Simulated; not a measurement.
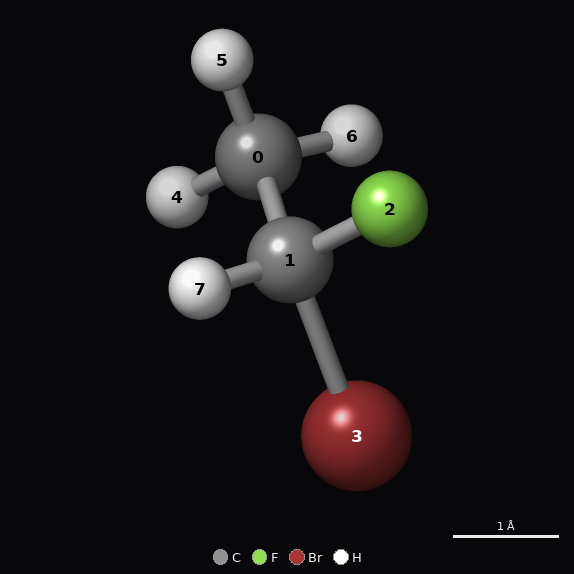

The structure as it stands in the input. Atoms are numbered from 0, in the order of the input.

Input file:

```yaml
crystal:
  periodic: [false, false, false]
  atoms:
    - {symbol: C, position_ang: [0.098875, 0.803052, 0.052164]}
    - {symbol: C, position_ang: [-0.105959, -0.679545, 0.104588]}
    - {symbol: F, position_ang: [0.941121, -1.281956, 0.728505]}
    - {symbol: Br, position_ang: [-0.268028, -1.430344, -1.693240]}
    - {symbol: H, position_ang: [-0.749580, 1.285647, -0.432259]}
    - {symbol: H, position_ang: [0.190735, 1.183625, 1.072834]}
    - {symbol: H, position_ang: [1.007934, 1.041029, -0.500558]}
    - {symbol: H, position_ang: [-1.022897, -0.978608, 0.611965]}
basis:
  gaussian: {orbitals: def2-SVP}
hamiltonian: {xc: {name: PBE}}
md: {timestep: 1 fs, n_steps: 20, ensemble: nvt_nose_hoover, temperature: 300, initial_velocities: maxwell_boltzmann, seed: 592}
```

Command:

```sh
dft run in.yaml --threads 2 --pin off --events-out ev --progress --plain --max-ram 32768MiB --backend cpu
```

Result (its end):

```
mean field -74874.12521127 eV, -2751.5733500094 hartree, gradient 2.3e-5 eV, S^2 0.000000; 1 other end points of the search recorded, 0 dependent functions left out
the calculation of the forces begins
reference -74874.12523903 eV, -2751.5733510295 hartree; 30, 30 occupied and 64, 64 virtual orbitals, 1041 factors
md step    20: t =    20.00 fs  T =   148.2 K  F+E_penalty+E_count = -74874.12521127 eV  E_kin = 0.114937 eV  conserved = -74874.01231741 eV  (29 SCF iters)
Total energy: -74874.12523903 eV, -2751.5733510295 hartree
Atom 0 at     0.102363     0.840380     0.053543 Å, force    -0.755005     0.081989     0.937971 eV/Å
Atom 1 at    -0.091351    -0.679668     0.148421 Å, force    -1.034437    -0.015109     0.583996 eV/Å
Atom 2 at     0.952635    -1.291063     0.770537 Å, force     0.304204     0.146085    -0.146424 eV/Å
Atom 3 at    -0.272277    -1.435203    -1.711456 Å, force    -0.070937     0.077305     0.428524 eV/Å
Atom 4 at    -0.805932     1.330552    -0.413046 Å, force     0.512733    -0.436858     0.391306 eV/Å
Atom 5 at     0.206181     1.244642     1.144537 Å, force     0.143857    -0.393492    -1.586828 eV/Å
Atom 6 at     0.956337     1.073614    -0.619613 Å, force     0.090735     0.040332     0.453573 eV/Å
Atom 7 at    -1.026203    -1.003599     0.753143 Å, force     0.808851     0.499749    -1.062117 eV/Å
Dipole moment:    -0.166935     0.341523     0.204118 e Å
```

The run converged.

Time and hardware: the run behind this (8 atoms in its input) took 30 s of wall time on 2 threads (processor not recorded). The program was a development build.
